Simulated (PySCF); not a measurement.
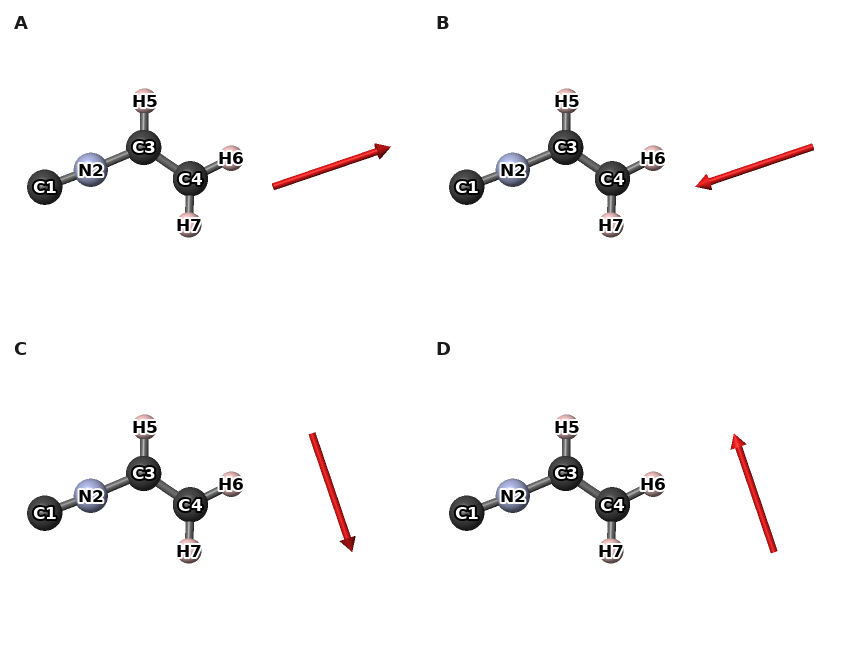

The same molecule four times, each with an arrow. Computed geometry: PBE0-D3(BJ)/def2-SVP optimisation. No frequency run is at hand to confirm it as a minimum. Level of theory: BHandHLYP/pcJ-1, gas phase (PySCF 2.14.0).

Question: Which arrow points along the dipole moment, from the negative to the positive end?

Answer: A. The dipole moment is 3.28 D; it points from the side of C1 to the side of H6 (the outermost atoms at the two ends).

The BHandHLYP/pcJ-1 indirect spin-spin coupling run behind this (7 atoms in its input) took 9.3 s on one thread of Arm Neoverse V1, with a peak memory of 0.55 GiB. The host was shared with other jobs.
